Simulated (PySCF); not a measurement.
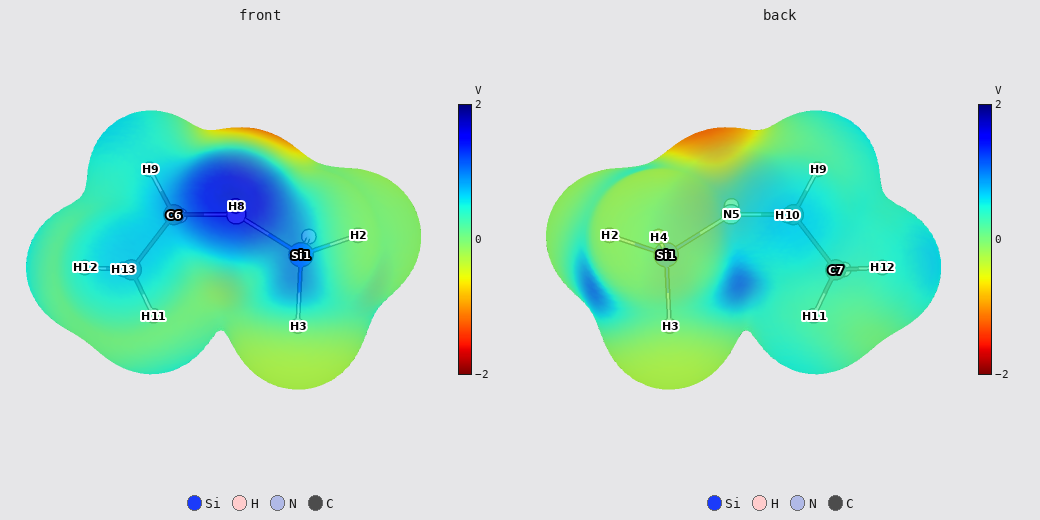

*C2H9NSi (SMILES [H][Si]([H])([H])NCC). The molecular electrostatic potential painted on the density surface at 0.002 e/bohr³, seen from the front and from behind; red is negative and blue positive.*

Geometry: PBE0-D3(BJ)/def2-SVP.

All numbers below come from PBE0/pcSseg-1, SCF density, gas phase, non-relativistic (PySCF 2.14.0).

```yaml
atoms:
  - { symbol: Si, position_ang: [0.4448, 1.5001, 1.1373] }
  - { symbol: H, position_ang: [0.0874, 1.8936, 2.5335] }
  - { symbol: H, position_ang: [1.9108, 1.1675, 1.1280] }
  - { symbol: H, position_ang: [0.2632, 2.6496, 0.1972] }
  - { symbol: N, position_ang: [-0.6338, 0.2308, 0.6652] }
  - { symbol: C, position_ang: [-0.7088, -0.3109, -0.6753] }
  - { symbol: C, position_ang: [0.2776, -1.4342, -0.9675] }
  - { symbol: H, position_ang: [-0.9319, -0.4200, 1.3839] }
  - { symbol: H, position_ang: [-1.7378, -0.6631, -0.8720] }
  - { symbol: H, position_ang: [-0.5449, 0.5166, -1.3877] }
  - { symbol: H, position_ang: [1.3161, -1.0939, -0.8302] }
  - { symbol: H, position_ang: [0.1729, -1.8010, -2.0008] }
  - { symbol: H, position_ang: [0.1152, -2.2875, -0.2895] }
```

Q: Which sites attract a positive test charge, and which a negative one?

A: A positive charge is drawn to the negative regions and a negative charge to the positive ones. The most negative region (about −1.1 V) lies over N5, the most positive (about +1.6 V) over H8. N5 is a likely acceptor of a hydrogen bond.

Q: How polar is the molecule by this calculation?

A: Its dipole moment is 1.24 D.

Timing: the PBE0/pcSseg-1 NMR shielding run behind this (13 atoms in its input) needed 31 s (wall time) on one thread of AMD EPYC, with a peak memory of 0.57 GiB. The host was shared with other jobs, which can slow a run.
